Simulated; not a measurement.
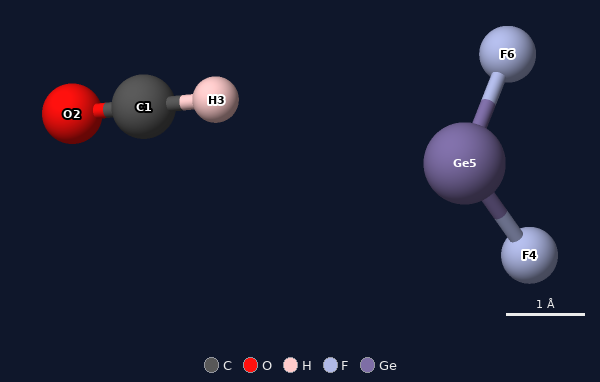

The structure (ball-and-stick view, seen at a tilt; atoms are numbered from 1 in the order of the input). Sticks mark near contacts.

Single-point calculation, with input and output: CHF₂GeO (charge +1)

System: CHF₂GeO, charge +1.
Method: BLYP/aug-pcseg-1, RKS, dispersion D3(BJ).

## Input
```yaml
crystal:
  periodic: [false, false, false]
  atoms:
    - symbol: C
      position_ang: [0.000660, 0.002380, 0.000800]
    - symbol: O
      position_ang: [0.164200, 1.060720, 0.207090]
    - symbol: H
      position_ang: [-0.164860, -1.063100, -0.207890]
    - symbol: F
      position_ang: [-1.970110, -4.805730, -3.092910]
    - symbol: Ge
      position_ang: [-2.320730, -4.973500, -1.391970]
    - symbol: F
      position_ang: [-0.724140, -5.462060, -0.885350]
basis:
  gaussian:
    orbitals: aug-pcseg-1.json
total_charge: 1
hamiltonian:
  xc: {name: BLYP}
  dispersion: d3bj
```

Launched with:
```bash
dft run in.yaml --threads 1 --pin off --max-ram 2610MiB --events-out events.jsonl --progress --plain --runs-dir runs
```

## The program's output
```
Functional definition: BLYP
  name "BLYP"
  parameter beta = 0.0042
  parameter a = 0.04918
  parameter b = 0.132
  parameter c = 0.2533
  parameter d = 0.349
  exchange = b88_x(beta = beta)
  correlation = lyp_c(a = a, b = b, c = c, d = d)
1191 factors; their error is unknown
mean field evaluation 1: about -65017.2232 eV, gradient 1.1e2 eV
mean field evaluation 2: about -64443.9553 eV, gradient 3.4e2 eV
mean field evaluation 4: about -64993.4956 eV, gradient 8.8e1 eV
mean field evaluation 8: about -65037.1358 eV, gradient 1.1e1 eV
mean field evaluation 16: about -65037.8250 eV, gradient 2.2e-5 eV
mean field evaluation 32: about -64990.8181 eV, gradient 8.6e1 eV
mean field -65037.82500664 eV, -2390.0959847729 hartree, gradient 2.5e-6 eV, S^2 0.000000; 2 other end points of the search recorded, 0 dependent functions left out
reference -65037.82547455 eV, -2390.0960019684 hartree; 32, 32 occupied and 105, 105 virtual orbitals, 1191 factors
Total energy: -65037.94020777 eV, -2390.1002183364 hartree
```

## Results in brief

```csv
quantity,value
outcome,converged
total energy,−2390.100218 hartree
SCF energy,−2390.096002 hartree
dispersion energy,−0.004216 hartree
basis functions,137
SCF solution under orbital rotations,stable
hardware,"1 thread of Intel Xeon @ 2.50GHz (Skylake/Cascade Lake), 189 GiB of memory available, shared host"
wall time,31 s
peak memory,0.27 GiB
```
